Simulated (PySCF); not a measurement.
Consider C4H9FN2Si.

```yaml
atoms:
  - { symbol: C, position_ang: [1.7917, -3.4076, -0.1429] }
  - { symbol: C, position_ang: [1.4391, -2.0068, -0.2315] }
  - { symbol: C, position_ang: [1.1768, -0.8394, -0.3045] }
  - { symbol: C, position_ang: [0.7964, 0.5594, -0.4013] }
  - { symbol: N, position_ang: [-0.5798, 0.7585, 0.0139] }
  - { symbol: Si, position_ang: [-1.1799, 2.2513, 0.5862] }
  - { symbol: N, position_ang: [-2.7480, 1.9180, 1.1894] }
  - { symbol: F, position_ang: [-0.0885, 2.7251, 1.6870] }
  - { symbol: H, position_ang: [2.8456, -3.5101, 0.1152] }
  - { symbol: H, position_ang: [1.1917, -3.8932, 0.6264] }
  - { symbol: H, position_ang: [1.6125, -3.9019, -1.0978] }
  - { symbol: H, position_ang: [0.9607, 0.8979, -1.4374] }
  - { symbol: H, position_ang: [1.4348, 1.1556, 0.2558] }
  - { symbol: H, position_ang: [-1.2137, 0.1489, -0.4792] }
  - { symbol: H, position_ang: [-1.2648, 3.4015, -0.3022] }
  - { symbol: H, position_ang: [-3.2810, 2.6768, 1.5768] }
  - { symbol: H, position_ang: [-2.9008, 1.0780, 1.7227] }
```

Geometry: GFN2-xTB.

The calculation used PySCF 2.14.0, CAM-B3LYP/def2-SVPD, SCF density, gas phase.

> What will maps of the electron density and electron localisation function show?

C–C (1.20 Å): the density is about 2.7 e/Å³ at the midpoint; the ELF peaks at about 0.85 between the atoms (a short, multiple covalent bond).
C–N (1.45 Å): the density is about 1.9 e/Å³ at the midpoint; the ELF peaks at about 0.95 between the atoms, as expected for localised, covalent bonding.

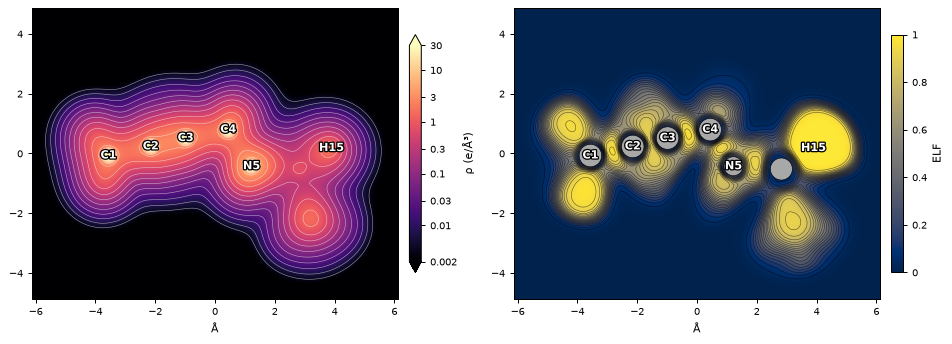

Computed electron density and electron localisation function on the plane of atoms C3, C4 and N5, in this order. Grey discs cover the atomic cores in the ELF map. 

Timing: the TDDFT CAM-B3LYP/def2-SVPD run behind this (17 atoms in its input) took 60 s of wall time on one thread of Arm Neoverse V2, with a peak memory of 1 GiB. The host was shared with other jobs.
